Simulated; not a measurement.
Molecular dynamics, with input and output: GaH3O (part 1 of 3)

The run: molecular dynamics of GaH3O. Method and program: RKS BLYP-D4/def2-SVP.

It belongs to a series of runs on one base structure; here: dynamics from the highest image of the converged band. Figures and captions count atoms from 1; the log counts them from 0 in places.

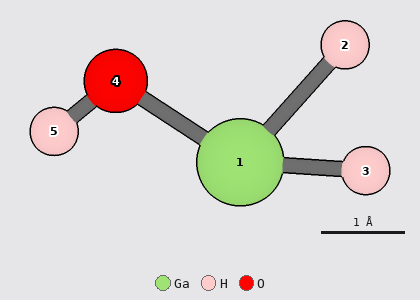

**Figure 1.** The starting structure (ball-and-stick view, seen on its broad side; atoms are numbered from 1 in the order of the input). Sticks mark near contacts. Bond lengths as drawn: Ga–H 1.53 to 1.93 Å, Ga–O 1.80 Å and H–O 0.98 Å.

### The input
```yaml
crystal:
  periodic: [false, false, false]
  atoms:
    - { symbol: Ga, position_ang: [0.266887, -0.163299, -0.384434] }
    - { symbol: H, position_ang: [0.820646, 0.034199, 1.458029] }
    - { symbol: H, position_ang: [1.685854, 0.015393, 0.171603] }
    - { symbol: O, position_ang: [-1.5128, -0.312207, -0.126135] }
    - { symbol: H, position_ang: [-1.932288, -0.420786, -1.004062] }
basis:
  gaussian: { orbitals: def2-SVP }
hamiltonian:
  xc: blyp
  dispersion: d4
md:
  timestep: 0.5
  n_steps: 200
  ensemble: nve
  temperature: 100.0
  initial_velocities: maxwell_boltzmann
  seed: 2504
```

Run on 1 thread of AMD EPYC (Zen 3), 24 GiB of memory available, shared host.

Run as:
```bash
dft run input.yaml --threads 1 --pin off --max-ram 2048MiB --backend cpu --events-out ev --progress --plain --runs-dir out
```

### What the program printed
```
Engine: dft, x86_64-unknown-linux-gnu
Functional definition: BLYP
  parameter beta = 0.0042
  parameter a = 0.04918
  parameter b = 0.132
  parameter c = 0.2533
  parameter d = 0.349
  exchange = b88_x(beta = beta)
  correlation = lyp_c(a = a, b = b, c = c, d = d)
672 factors; their error is unknown
mean field evaluation 1: about -54455.1331 eV, gradient 6.9e1 eV
mean field evaluation 2: about -54353.7412 eV, gradient 1.9e2 eV
mean field evaluation 4: about -54461.1076 eV, gradient 2.7e1 eV
mean field evaluation 8: about -54464.3736 eV, gradient 5.0e-1 eV
mean field evaluation 16: about -54464.3491 eV, gradient 6.4e-4 eV
mean field -54464.34907596 eV, -2001.5279112797 hartree, gradient 1.4e-5 eV, S^2 0.000000; 0 other end points of the search recorded, 0 dependent functions left out
the calculation of the forces begins
reference -54464.34935019 eV, -2001.5279213577 hartree; 21, 21 occupied and 40, 40 virtual orbitals, 672 factors
md step     0: t =     0.00 fs  T =   100.0 K  F+E_penalty+E_count = -54464.48285094 eV  E_kin = 0.038778 eV  conserved = -54464.44407294 eV  (28 SCF iters)
these checks for a lower state are left out or cut short: starts, cluster_reference, orbital_swaps, neighbouring_geometries, increment
672 factors; their error is unknown
mean field -54464.34832361 eV, -2001.5278836313 hartree, gradient 2.4e-5 eV, S^2 0.000000; 0 other end points of the search recorded, 0 dependent functions left out
the calculation of the forces begins
reference -54464.34859758 eV, -2001.5278936997 hartree; 21, 21 occupied and 40, 40 virtual orbitals, 672 factors
md step     1: t =     0.50 fs  T =    99.1 K  F+E_penalty+E_count = -54464.48249596 eV  E_kin = 0.038433 eV  conserved = -54464.44406317 eV  (30 SCF iters)
[... from here on the SCF iterations and repeated set-up lines of each step are left out, up to the last step ...]
md step     2: t =     1.00 fs  T =    96.8 K  F+E_penalty+E_count = -54464.48158598 eV  E_kin = 0.037551 eV  conserved = -54464.44403513 eV  (31 SCF iters)
md step     3: t =     1.50 fs  T =    94.3 K  F+E_penalty+E_count = -54464.48056539 eV  E_kin = 0.036568 eV  conserved = -54464.44399729 eV  (30 SCF iters)
md step     4: t =     2.00 fs  T =    93.0 K  F+E_penalty+E_count = -54464.48003008 eV  E_kin = 0.036069 eV  conserved = -54464.44396099 eV  (30 SCF iters)
md step     5: t =     2.50 fs  T =    94.4 K  F+E_penalty+E_count = -54464.48054980 eV  E_kin = 0.036614 eV  conserved = -54464.44393547 eV  (30 SCF iters)
md step     6: t =     3.00 fs  T =    99.6 K  F+E_penalty+E_count = -54464.48252948 eV  E_kin = 0.038607 eV  conserved = -54464.44392284 eV  (30 SCF iters)
md step     7: t =     3.50 fs  T =   109.0 K  F+E_penalty+E_count = -54464.48617551 eV  E_kin = 0.042257 eV  conserved = -54464.44391829 eV  (30 SCF iters)
md step     8: t =     4.00 fs  T =   122.9 K  F+E_penalty+E_count = -54464.49157096 eV  E_kin = 0.047658 eV  conserved = -54464.44391319 eV  (30 SCF iters)
md step     9: t =     4.50 fs  T =   141.6 K  F+E_penalty+E_count = -54464.49880936 eV  E_kin = 0.054910 eV  conserved = -54464.44389979 eV  (30 SCF iters)
md step    10: t =     5.00 fs  T =   165.7 K  F+E_penalty+E_count = -54464.50811484 eV  E_kin = 0.064240 eV  conserved = -54464.44387478 eV  (30 SCF iters)
md step    11: t =     5.50 fs  T =   196.1 K  F+E_penalty+E_count = -54464.51989747 eV  E_kin = 0.076058 eV  conserved = -54464.44383920 eV  (31 SCF iters)
md step    12: t =     6.00 fs  T =   234.5 K  F+E_penalty+E_count = -54464.53473853 eV  E_kin = 0.090942 eV  conserved = -54464.44379664 eV  (30 SCF iters, 3 dispersion substeps)
md step    13: t =     6.50 fs  T =   282.6 K  F+E_penalty+E_count = -54464.55333484 eV  E_kin = 0.109584 eV  conserved = -54464.44375089 eV  (27 SCF iters, 3 dispersion substeps)
md step    14: t =     7.00 fs  T =   342.3 K  F+E_penalty+E_count = -54464.57644290 eV  E_kin = 0.132740 eV  conserved = -54464.44370338 eV  (27 SCF iters, 3 dispersion substeps)
md step    15: t =     7.50 fs  T =   415.7 K  F+E_penalty+E_count = -54464.60486088 eV  E_kin = 0.161209 eV  conserved = -54464.44365236 eV  (27 SCF iters, 3 dispersion substeps)
md step    16: t =     8.00 fs  T =   505.1 K  F+E_penalty+E_count = -54464.63946507 eV  E_kin = 0.195871 eV  conserved = -54464.44359377 eV  (26 SCF iters, 3 dispersion substeps)
md step    17: t =     8.50 fs  T =   613.2 K  F+E_penalty+E_count = -54464.68129247 eV  E_kin = 0.237770 eV  conserved = -54464.44352244 eV  (24 SCF iters, 3 dispersion substeps)
md step    18: t =     9.00 fs  T =   743.2 K  F+E_penalty+E_count = -54464.73163867 eV  E_kin = 0.288202 eV  conserved = -54464.44343649 eV  (27 SCF iters, 3 dispersion substeps)
md step    19: t =     9.50 fs  T =   899.4 K  F+E_penalty+E_count = -54464.79210740 eV  E_kin = 0.348766 eV  conserved = -54464.44334174 eV  (29 SCF iters, 3 dispersion substeps)
md step    20: t =    10.00 fs  T =  1086.4 K  F+E_penalty+E_count = -54464.86453438 eV  E_kin = 0.421279 eV  conserved = -54464.44325520 eV  (29 SCF iters, 3 dispersion substeps)
md step    21: t =    10.50 fs  T =  1308.8 K  F+E_penalty+E_count = -54464.95072023 eV  E_kin = 0.507512 eV  conserved = -54464.44320824 eV  (31 SCF iters, 3 dispersion substeps)
md step    22: t =    11.00 fs  T =  1569.7 K  F+E_penalty+E_count = -54465.05195527 eV  E_kin = 0.608716 eV  conserved = -54464.44323898 eV  (29 SCF iters, 3 dispersion substeps)
md step    23: t =    11.50 fs  T =  1869.8 K  F+E_penalty+E_count = -54465.16843646 eV  E_kin = 0.725053 eV  conserved = -54464.44338359 eV  (30 SCF iters, 3 dispersion substeps)
md step    24: t =    12.00 fs  T =  2205.1 K  F+E_penalty+E_count = -54465.29874983 eV  E_kin = 0.855093 eV  conserved = -54464.44365731 eV  (30 SCF iters, 3 dispersion substeps)
md step    25: t =    12.50 fs  T =  2567.4 K  F+E_penalty+E_count = -54465.43964915 eV  E_kin = 0.995605 eV  conserved = -54464.44404454 eV  (29 SCF iters, 3 dispersion substeps)
md step    26: t =    13.00 fs  T =  2944.3 K  F+E_penalty+E_count = -54465.58625411 eV  E_kin = 1.141749 eV  conserved = -54464.44450557 eV  (29 SCF iters, 3 dispersion substeps)
md step    27: t =    13.50 fs  T =  3320.5 K  F+E_penalty+E_count = -54465.73259482 eV  E_kin = 1.287606 eV  conserved = -54464.44498911 eV  (24 SCF iters, 3 dispersion substeps)
md step    28: t =    14.00 fs  T =  3679.6 K  F+E_penalty+E_count = -54465.87231393 eV  E_kin = 1.426861 eV  conserved = -54464.44545266 eV  (26 SCF iters, 3 dispersion substeps)
md step    29: t =    14.50 fs  T =  4006.0 K  F+E_penalty+E_count = -54465.99931817 eV  E_kin = 1.553460 eV  conserved = -54464.44585834 eV  (26 SCF iters, 3 dispersion substeps)
md step    30: t =    15.00 fs  T =  4286.4 K  F+E_penalty+E_count = -54466.10835325 eV  E_kin = 1.662180 eV  conserved = -54464.44617291 eV  (23 SCF iters, 5 dispersion substeps)
md step    31: t =    15.50 fs  T =  4510.7 K  F+E_penalty+E_count = -54466.19552601 eV  E_kin = 1.749160 eV  conserved = -54464.44636596 eV  (25 SCF iters, 5 dispersion substeps)
md step    32: t =    16.00 fs  T =  4673.8 K  F+E_penalty+E_count = -54466.25879726 eV  E_kin = 1.812392 eV  conserved = -54464.44640551 eV  (25 SCF iters, 5 dispersion substeps)
md step    33: t =    16.50 fs  T =  4776.3 K  F+E_penalty+E_count = -54466.29843907 eV  E_kin = 1.852167 eV  conserved = -54464.44627239 eV  (25 SCF iters, 5 dispersion substeps)
md step    34: t =    17.00 fs  T =  4825.7 K  F+E_penalty+E_count = -54466.31728860 eV  E_kin = 1.871313 eV  conserved = -54464.44597534 eV  (24 SCF iters, 5 dispersion substeps)
md step    35: t =    17.50 fs  T =  4835.2 K  F+E_penalty+E_count = -54466.32056961 eV  E_kin = 1.875006 eV  conserved = -54464.44556360 eV  (25 SCF iters, 5 dispersion substeps)
md step    36: t =    18.00 fs  T =  4822.3 K  F+E_penalty+E_count = -54466.31511032 eV  E_kin = 1.869982 eV  conserved = -54464.44512819 eV  (25 SCF iters, 5 dispersion substeps)
md step    37: t =    18.50 fs  T =  4804.8 K  F+E_penalty+E_count = -54466.30796727 eV  E_kin = 1.863190 eV  conserved = -54464.44477764 eV  (25 SCF iters, 5 dispersion substeps)
md step    38: t =    19.00 fs  T =  4797.0 K  F+E_penalty+E_count = -54466.30479636 eV  E_kin = 1.860196 eV  conserved = -54464.44459987 eV  (25 SCF iters, 5 dispersion substeps)
md step    39: t =    19.50 fs  T =  4806.6 K  F+E_penalty+E_count = -54466.30852427 eV  E_kin = 1.863898 eV  conserved = -54464.44462669 eV  (25 SCF iters, 5 dispersion substeps)
md step    40: t =    20.00 fs  T =  4832.7 K  F+E_penalty+E_count = -54466.31883164 eV  E_kin = 1.874010 eV  conserved = -54464.44482122 eV  (25 SCF iters, 5 dispersion substeps)
md step    41: t =    20.50 fs  T =  4867.5 K  F+E_penalty+E_count = -54466.33263746 eV  E_kin = 1.887536 eV  conserved = -54464.44510156 eV  (27 SCF iters, 5 dispersion substeps)
md step    42: t =    21.00 fs  T =  4899.6 K  F+E_penalty+E_count = -54466.34532373 eV  E_kin = 1.899950 eV  conserved = -54464.44537389 eV  (25 SCF iters, 5 dispersion substeps)
md step    43: t =    21.50 fs  T =  4916.8 K  F+E_penalty+E_count = -54466.35221544 eV  E_kin = 1.906649 eV  conserved = -54464.44556598 eV  (25 SCF iters, 5 dispersion substeps)
md step    44: t =    22.00 fs  T =  4910.4 K  F+E_penalty+E_count = -54466.34979217 eV  E_kin = 1.904150 eV  conserved = -54464.44564199 eV  (25 SCF iters, 5 dispersion substeps)
md step    45: t =    22.50 fs  T =  4875.8 K  F+E_penalty+E_count = -54466.33633074 eV  E_kin = 1.890729 eV  conserved = -54464.44560159 eV  (25 SCF iters, 5 dispersion substeps)
md step    46: t =    23.00 fs  T =  4813.3 K  F+E_penalty+E_count = -54466.31196274 eV  E_kin = 1.866493 eV  conserved = -54464.44546931 eV  (25 SCF iters, 5 dispersion substeps)
md step    47: t =    23.50 fs  T =  4727.0 K  F+E_penalty+E_count = -54466.27831715 eV  E_kin = 1.833034 eV  conserved = -54464.44528315 eV  (24 SCF iters, 5 dispersion substeps)
md step    48: t =    24.00 fs  T =  4623.4 K  F+E_penalty+E_count = -54466.23795647 eV  E_kin = 1.792878 eV  conserved = -54464.44507835 eV  (27 SCF iters, 5 dispersion substeps)
md step    49: t =    24.50 fs  T =  4510.1 K  F+E_penalty+E_count = -54466.19380291 eV  E_kin = 1.748917 eV  conserved = -54464.44488619 eV  (27 SCF iters, 5 dispersion substeps)
md step    50: t =    25.00 fs  T =  4394.0 K  F+E_penalty+E_count = -54466.14864794 eV  E_kin = 1.703920 eV  conserved = -54464.44472779 eV  (27 SCF iters, 5 dispersion substeps)
md step    51: t =    25.50 fs  T =  4281.3 K  F+E_penalty+E_count = -54466.10481472 eV  E_kin = 1.660203 eV  conserved = -54464.44461218 eV  (27 SCF iters, 5 dispersion substeps)
md step    52: t =    26.00 fs  T =  4176.2 K  F+E_penalty+E_count = -54466.06400258 eV  E_kin = 1.619466 eV  conserved = -54464.44453690 eV  (27 SCF iters, 5 dispersion substeps)
md step    53: t =    26.50 fs  T =  4081.7 K  F+E_penalty+E_count = -54466.02730779 eV  E_kin = 1.582816 eV  conserved = -54464.44449160 eV  (27 SCF iters, 5 dispersion substeps)
md step    54: t =    27.00 fs  T =  3999.5 K  F+E_penalty+E_count = -54465.99537209 eV  E_kin = 1.550909 eV  conserved = -54464.44446305 eV  (27 SCF iters, 5 dispersion substeps)
md step    55: t =    27.50 fs  T =  3930.4 K  F+E_penalty+E_count = -54465.96858408 eV  E_kin = 1.524145 eV  conserved = -54464.44443957 eV  (27 SCF iters, 5 dispersion substeps)
md step    56: t =    28.00 fs  T =  3875.5 K  F+E_penalty+E_count = -54465.94724801 eV  E_kin = 1.502830 eV  conserved = -54464.44441757 eV  (28 SCF iters, 5 dispersion substeps)
md step    57: t =    28.50 fs  T =  3835.3 K  F+E_penalty+E_count = -54465.93164003 eV  E_kin = 1.487236 eV  conserved = -54464.44440374 eV  (27 SCF iters, 5 dispersion substeps)
md step    58: t =    29.00 fs  T =  3810.2 K  F+E_penalty+E_count = -54465.92192464 eV  E_kin = 1.477513 eV  conserved = -54464.44441201 eV  (25 SCF iters, 5 dispersion substeps)
md step    59: t =    29.50 fs  T =  3799.9 K  F+E_penalty+E_count = -54465.91798548 eV  E_kin = 1.473529 eV  conserved = -54464.44445630 eV  (25 SCF iters, 5 dispersion substeps)
md step    60: t =    30.00 fs  T =  3803.0 K  F+E_penalty+E_count = -54465.91925745 eV  E_kin = 1.474716 eV  conserved = -54464.44454155 eV  (25 SCF iters, 5 dispersion substeps)
md step    61: t =    30.50 fs  T =  3816.5 K  F+E_penalty+E_count = -54465.92461426 eV  E_kin = 1.479950 eV  conserved = -54464.44466415 eV  (25 SCF iters, 5 dispersion substeps)
md step    62: t =    31.00 fs  T =  3836.0 K  F+E_penalty+E_count = -54465.93232660 eV  E_kin = 1.487512 eV  conserved = -54464.44481450 eV  (27 SCF iters, 5 dispersion substeps)
md step    63: t =    31.50 fs  T =  3855.6 K  F+E_penalty+E_count = -54465.94012324 eV  E_kin = 1.495140 eV  conserved = -54464.44498308 eV  (28 SCF iters, 5 dispersion substeps)
md step    64: t =    32.00 fs  T =  3868.6 K  F+E_penalty+E_count = -54465.94534675 eV  E_kin = 1.500182 eV  conserved = -54464.44516425 eV  (28 SCF iters, 5 dispersion substeps)
md step    65: t =    32.50 fs  T =  3867.6 K  F+E_penalty+E_count = -54465.94512951 eV  E_kin = 1.499775 eV  conserved = -54464.44535439 eV  (28 SCF iters, 3 dispersion substeps)
md step    66: t =    33.00 fs  T =  3845.0 K  F+E_penalty+E_count = -54465.93655888 eV  E_kin = 1.491019 eV  conserved = -54464.44553946 eV  (28 SCF iters, 3 dispersion substeps)
md step    67: t =    33.50 fs  T =  3793.8 K  F+E_penalty+E_count = -54465.91686584 eV  E_kin = 1.471160 eV  conserved = -54464.44570547 eV  (26 SCF iters, 3 dispersion substeps)
md step    68: t =    34.00 fs  T =  3707.9 K  F+E_penalty+E_count = -54465.88367760 eV  E_kin = 1.437853 eV  conserved = -54464.44582464 eV  (24 SCF iters, 3 dispersion substeps)
md step    69: t =    34.50 fs  T =  3583.3 K  F+E_penalty+E_count = -54465.83540409 eV  E_kin = 1.389537 eV  conserved = -54464.44586683 eV  (27 SCF iters, 3 dispersion substeps)
md step    70: t =    35.00 fs  T =  3419.2 K  F+E_penalty+E_count = -54465.77168596 eV  E_kin = 1.325884 eV  conserved = -54464.44580193 eV  (28 SCF iters, 3 dispersion substeps)
md step    71: t =    35.50 fs  T =  3218.8 K  F+E_penalty+E_count = -54465.69381445 eV  E_kin = 1.248195 eV  conserved = -54464.44561983 eV  (28 SCF iters, 3 dispersion substeps)
md step    72: t =    36.00 fs  T =  2990.3 K  F+E_penalty+E_count = -54465.60491790 eV  E_kin = 1.159589 eV  conserved = -54464.44532924 eV  (27 SCF iters, 3 dispersion substeps)
md step    73: t =    36.50 fs  T =  2746.1 K  F+E_penalty+E_count = -54465.50984472 eV  E_kin = 1.064886 eV  conserved = -54464.44495831 eV  (28 SCF iters, 3 dispersion substeps)
md step    74: t =    37.00 fs  T =  2502.1 K  F+E_penalty+E_count = -54465.41478655 eV  E_kin = 0.970248 eV  conserved = -54464.44453828 eV  (27 SCF iters, 3 dispersion substeps)
md step    75: t =    37.50 fs  T =  2276.3 K  F+E_penalty+E_count = -54465.32681333 eV  E_kin = 0.882715 eV  conserved = -54464.44409846 eV  (27 SCF iters, 3 dispersion substeps)
md step    76: t =    38.00 fs  T =  2088.1 K  F+E_penalty+E_count = -54465.25338469 eV  E_kin = 0.809710 eV  conserved = -54464.44367502 eV  (27 SCF iters, 3 dispersion substeps)
md step    77: t =    38.50 fs  T =  1955.7 K  F+E_penalty+E_count = -54465.20171296 eV  E_kin = 0.758390 eV  conserved = -54464.44332263 eV  (25 SCF iters, 3 dispersion substeps)
md step    78: t =    39.00 fs  T =  1894.7 K  F+E_penalty+E_count = -54465.17782439 eV  E_kin = 0.734709 eV  conserved = -54464.44311537 eV  (25 SCF iters, 3 dispersion substeps)
md step    79: t =    39.50 fs  T =  1914.1 K  F+E_penalty+E_count = -54465.18537351 eV  E_kin = 0.742255 eV  conserved = -54464.44311859 eV  (25 SCF iters, 3 dispersion substeps)
md step    80: t =    40.00 fs  T =  2014.8 K  F+E_penalty+E_count = -54465.22464196 eV  E_kin = 0.781292 eV  conserved = -54464.44335008 eV  (25 SCF iters, 3 dispersion substeps)
md step    81: t =    40.50 fs  T =  2188.1 K  F+E_penalty+E_count = -54465.29228227 eV  E_kin = 0.848518 eV  conserved = -54464.44376388 eV  (25 SCF iters, 3 dispersion substeps)
md step    82: t =    41.00 fs  T =  2418.3 K  F+E_penalty+E_count = -54465.38202221 eV  E_kin = 0.937750 eV  conserved = -54464.44427259 eV  (28 SCF iters, 3 dispersion substeps)
md step    83: t =    41.50 fs  T =  2685.1 K  F+E_penalty+E_count = -54465.48600209 eV  E_kin = 1.041210 eV  conserved = -54464.44479219 eV  (27 SCF iters, 3 dispersion substeps)
md step    84: t =    42.00 fs  T =  2967.8 K  F+E_penalty+E_count = -54465.59611127 eV  E_kin = 1.150845 eV  conserved = -54464.44526665 eV  (29 SCF iters, 3 dispersion substeps)
md step    85: t =    42.50 fs  T =  3247.2 K  F+E_penalty+E_count = -54465.70487348 eV  E_kin = 1.259199 eV  conserved = -54464.44567476 eV  (29 SCF iters, 3 dispersion substeps)
md step    86: t =    43.00 fs  T =  3506.7 K  F+E_penalty+E_count = -54465.80582114 eV  E_kin = 1.359814 eV  conserved = -54464.44600681 eV  (29 SCF iters, 3 dispersion substeps)
md step    87: t =    43.50 fs  T =  3732.5 K  F+E_penalty+E_count = -54465.89364300 eV  E_kin = 1.447393 eV  conserved = -54464.44625038 eV  (28 SCF iters, 3 dispersion substeps)
md step    88: t =    44.00 fs  T =  3914.3 K  F+E_penalty+E_count = -54465.96428964 eV  E_kin = 1.517878 eV  conserved = -54464.44641137 eV  (27 SCF iters, 3 dispersion substeps)
md step    89: t =    44.50 fs  T =  4044.9 K  F+E_penalty+E_count = -54466.01498736 eV  E_kin = 1.568523 eV  conserved = -54464.44646419 eV  (27 SCF iters, 3 dispersion substeps)
md step    90: t =    45.00 fs  T =  4121.2 K  F+E_penalty+E_count = -54466.04451801 eV  E_kin = 1.598121 eV  conserved = -54464.44639652 eV  (27 SCF iters, 3 dispersion substeps)
md step    91: t =    45.50 fs  T =  4144.5 K  F+E_penalty+E_count = -54466.05340430 eV  E_kin = 1.607165 eV  conserved = -54464.44623978 eV  (27 SCF iters, 3 dispersion substeps)
md step    92: t =    46.00 fs  T =  4120.1 K  F+E_penalty+E_count = -54466.04371985 eV  E_kin = 1.597711 eV  conserved = -54464.44600877 eV  (24 SCF iters, 3 dispersion substeps)
md step    93: t =    46.50 fs  T =  4056.6 K  F+E_penalty+E_count = -54466.01883659 eV  E_kin = 1.573083 eV  conserved = -54464.44575372 eV  (24 SCF iters, 3 dispersion substeps)
md step    94: t =    47.00 fs  T =  3963.1 K  F+E_penalty+E_count = -54465.98235274 eV  E_kin = 1.536825 eV  conserved = -54464.44552741 eV  (24 SCF iters, 3 dispersion substeps)
md step    95: t =    47.50 fs  T =  3845.1 K  F+E_penalty+E_count = -54465.93636754 eV  E_kin = 1.491038 eV  conserved = -54464.44532995 eV  (24 SCF iters, 3 dispersion substeps)
md step    96: t =    48.00 fs  T =  3705.6 K  F+E_penalty+E_count = -54465.88208418 eV  E_kin = 1.436946 eV  conserved = -54464.44513826 eV  (27 SCF iters, 3 dispersion substeps)
md step    97: t =    48.50 fs  T =  3550.7 K  F+E_penalty+E_count = -54465.82186070 eV  E_kin = 1.376876 eV  conserved = -54464.44498458 eV  (27 SCF iters, 5 dispersion substeps)
md step    98: t =    49.00 fs  T =  3387.3 K  F+E_penalty+E_count = -54465.75841278 eV  E_kin = 1.313541 eV  conserved = -54464.44487185 eV  (27 SCF iters, 5 dispersion substeps)
md step    99: t =    49.50 fs  T =  3220.9 K  F+E_penalty+E_count = -54465.69377113 eV  E_kin = 1.248982 eV  conserved = -54464.44478905 eV  (27 SCF iters, 5 dispersion substeps)
md step   100: t =    50.00 fs  T =  3054.8 K  F+E_penalty+E_count = -54465.62931559 eV  E_kin = 1.184589 eV  conserved = -54464.44472614 eV  (27 SCF iters, 5 dispersion substeps)
md step   101: t =    50.50 fs  T =  2891.8 K  F+E_penalty+E_count = -54465.56605561 eV  E_kin = 1.121383 eV  conserved = -54464.44467239 eV  (28 SCF iters, 5 dispersion substeps)
md step   102: t =    51.00 fs  T =  2734.1 K  F+E_penalty+E_count = -54465.50486333 eV  E_kin = 1.060245 eV  conserved = -54464.44461830 eV  (28 SCF iters, 5 dispersion substeps)
md step   103: t =    51.50 fs  T =  2584.3 K  F+E_penalty+E_count = -54465.44667788 eV  E_kin = 1.002130 eV  conserved = -54464.44454781 eV  (27 SCF iters, 5 dispersion substeps)
```

Run time: the BLYP-D4/def2-SVP dynamics run behind this (5 atoms in its input) took 2.6 min on one thread of AMD EPYC 7B13 (Zen 3). The machine was shared, and the program was a development build.
